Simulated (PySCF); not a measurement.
## C4H6F2: one change and its effect

System: C4H6F2, SMILES FCC1(F)CC1.
Method of run A: GIAO PBE0/6-31G* NMR shielding, non-relativistic, gas phase (PySCF 2.14.0).

The geometry comes from this level: PBE0-D3(BJ)/def2-SVP. Text and figures count atoms from 1; the logs count them from 0 in places.

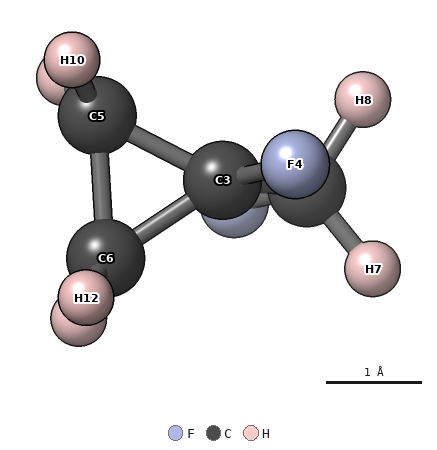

The structure (ball-and-stick view, seen at a tilt; atoms are numbered from 1 in the order of the input).

Input, run A:
```
{"job": {"kind": "nmr", "xc": "PBE0", "basis": "6-31G*", "pop": true}, "charge": 0, "multiplicity": 1}
F      1.380693     1.019369    -1.067181
C      1.355736     0.540565     0.214895
C      0.047503    -0.155268     0.474521
F      0.026556    -0.627458     1.752868
C     -1.230817     0.341131    -0.095986
C     -0.630354    -0.965212    -0.568848
H      2.191212    -0.166694     0.355016
H      1.479743     1.380660     0.919822
H     -1.192321     1.202685    -0.767144
H     -2.105315     0.286483     0.556996
H     -0.180182    -0.999638    -1.564120
H     -1.105427    -1.890027    -0.232552
```

The first line tells a small driver script what to run in PySCF; the rest is the geometry in Å.

Launched with:
```bash
OMP_NUM_THREADS=1 python <driver script> task.json out
```

Hardware: 1 CPU thread, shared host.

Output (run A):
```
coarse grid: 10240 points
cycle   1  E = -355.2436624273  dE =  8.127e-01  |g| = 6.406e-01  |ddm| = 3.111e+00
cycle   2  E = -355.1945188352  dE =  4.914e-02  |g| = 8.576e-01  |ddm| = 1.059e+00
cycle   3  E = -355.3154283707  dE = -1.209e-01  |g| = 6.530e-02  |ddm| = 6.330e-01
cycle   4  E = -355.3162904351  dE = -8.621e-04  |g| = 2.388e-02  |ddm| = 8.041e-02
cycle   5  E = -355.3164267869  dE = -1.364e-04  |g| = 3.585e-03  |ddm| = 2.548e-02
cycle   6  E = -355.3164292505  dE = -2.464e-06  |g| = 1.536e-03  |ddm| = 4.494e-03
final grid: 100272 points
cycle   7  E = -355.2916784046  dE = -2.221e-05  |g| = 9.307e-03  |ddm| = 1.943e-02
cycle   8  E = -355.2916647744  dE =  1.363e-05  |g| = 1.286e-02  |ddm| = 1.826e-02
cycle   9  E = -355.2916974856  dE = -3.271e-05  |g| = 8.972e-04  |ddm| = 1.002e-02
cycle  10  E = -355.2916976453  dE = -1.597e-07  |g| = 1.603e-04  |ddm| = 8.318e-04
cycle  11  E = -355.2916976497  dE = -4.408e-09  |g| = 4.629e-05  |ddm| = 1.490e-04
cycle  12  E = -355.2916976501  dE = -4.411e-10  |g| = 1.294e-05  |ddm| = 5.125e-05
converged SCF energy = -355.2916976501

GIAO shielding tensors (ppm)
atom      isotropic    diamagn.    paramagn.     s11        s22        s33       span
  0 F      440.380     471.990     -31.609    419.533    431.113    470.494     50.961
  1 C      118.613     242.587    -123.974     93.379     97.860    164.599     71.221
  2 C      124.024     240.174    -116.150     78.485     93.498    200.088    121.604
  3 F      413.292     470.160     -56.867    377.104    403.003    459.770     82.666
  4 C      185.304     255.781     -70.477    164.418    180.457    211.037     46.620
  5 C      185.260     255.784     -70.524    164.394    180.502    210.884     46.490
  6 H       27.282      27.706      -0.424     23.977     27.103     30.765      6.788
  7 H       27.281      27.709      -0.428     23.976     27.104     30.762      6.785
  8 H       31.096      30.595       0.500     25.472     28.851     38.965     13.494
  9 H       31.029      30.132       0.897     26.028     27.826     39.233     13.205
 10 H       31.096      30.591       0.506     25.477     28.847     38.965     13.488
 11 H       31.023      30.126       0.897     26.027     27.822     39.220     13.193
```

For run B the input was changed thus:
```diff
-"basis": "6-31G*"
+"basis": "def2-SVP"
```

Predict how the results change.

The total energy of run B is 159.2 kcal/mol higher, which measures the change of settings and not a stability. The HOMO goes from −7.80 to −8.05 eV. The LUMO goes from 2.31 to 1.90 eV. The dipole moment goes from 0.16 to 0.13 D. Of all shieldings, the largest change is that of F1, by +3.7 ppm. The number of SCF iterations is the same. The basis functions go from 96 to 114.

Output (run B):
```
coarse grid: 10240 points
cycle   1  E = -354.9227507202  dE =  7.676e-01  |g| = 6.228e-01  |ddm| = 3.546e+00
cycle   2  E = -354.8721801111  dE =  5.057e-02  |g| = 8.411e-01  |ddm| = 1.298e+00
cycle   3  E = -354.9902560298  dE = -1.181e-01  |g| = 6.005e-02  |ddm| = 7.792e-01
cycle   4  E = -354.9909240298  dE = -6.680e-04  |g| = 2.492e-02  |ddm| = 8.069e-02
cycle   5  E = -354.9910746175  dE = -1.506e-04  |g| = 3.897e-03  |ddm| = 2.953e-02
cycle   6  E = -354.9910776264  dE = -3.009e-06  |g| = 1.463e-03  |ddm| = 5.391e-03
final grid: 100272 points
cycle   7  E = -355.0380130230  dE = -2.274e-05  |g| = 7.989e-03  |ddm| = 2.738e-02
cycle   8  E = -355.0380031959  dE =  9.827e-06  |g| = 1.088e-02  |ddm| = 1.753e-02
cycle   9  E = -355.0380275496  dE = -2.435e-05  |g| = 8.253e-04  |ddm| = 9.813e-03
cycle  10  E = -355.0380276800  dE = -1.304e-07  |g| = 1.375e-04  |ddm| = 9.184e-04
cycle  11  E = -355.0380276832  dE = -3.185e-09  |g| = 4.352e-05  |ddm| = 1.717e-04
cycle  12  E = -355.0380276836  dE = -3.962e-10  |g| = 1.144e-05  |ddm| = 5.434e-05
converged SCF energy = -355.0380276836

GIAO shielding tensors (ppm)
atom      isotropic    diamagn.    paramagn.     s11        s22        s33       span
  0 F      444.047     473.180     -29.133    419.880    437.752    474.510     54.631
  1 C      118.235     241.713    -123.478     91.011     96.859    166.833     75.822
  2 C      121.925     247.890    -125.965     73.836     90.989    200.949    127.114
  3 F      415.887     467.733     -51.846    383.272    401.930    462.460     79.187
  4 C      185.856     254.054     -68.198    163.433    182.804    211.331     47.898
  5 C      185.812     254.074     -68.262    163.409    182.849    211.177     47.768
  6 H       26.911      28.149      -1.239     23.771     26.489     30.472      6.701
  7 H       26.909      28.157      -1.248     23.771     26.489     30.468      6.698
  8 H       30.669      31.753      -1.084     24.784     28.494     38.728     13.944
  9 H       30.570      30.680      -0.110     25.365     27.436     38.910     13.545
 10 H       30.670      31.749      -1.079     24.790     28.491     38.729     13.939
 11 H       30.564      30.674      -0.110     25.364     27.430     38.898     13.533
```

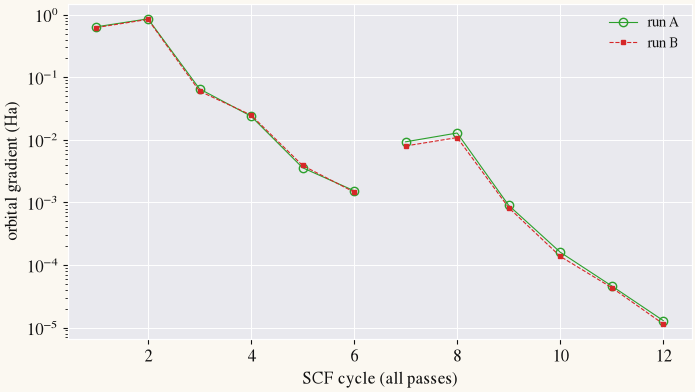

Convergence of the two runs: orbital gradient against the SCF cycle. A break in a curve parts two SCF passes (coarse and final grid). Run A takes 12 cycles in all, and run B takes 12.

The two runs side by side:

| quantity | run A | run B |
| --- | --- | --- |
| outcome | converged | converged |
| total energy (hartree) | −355.291698 | −355.038028 |
| HOMO (eV) | −7.80 | −8.05 |
| LUMO (eV) | 2.31 | 1.90 |
| dipole moment (D) | 0.16 | 0.13 |
| shielding of F1 (ppm) | 440.4 | 444.0 |
| shielding of C3 (ppm) | 124.0 | 121.9 |
| shielding of F4 (ppm) | 413.3 | 415.9 |
| shielding of C5 (ppm) | 185.3 | 185.9 |
| shielding of C6 (ppm) | 185.3 | 185.8 |
| shielding of H10 (ppm) | 31.0 | 30.6 |
| shielding of H12 (ppm) | 31.0 | 30.6 |
| SCF iterations | 12 | 12 |
| basis functions | 96 | 114 |
| wall time (shared host) | 6.2 s | 7.1 s |

Hardware for the timed runs behind this: one thread of Arm Neoverse V2. The machines were shared with other jobs.
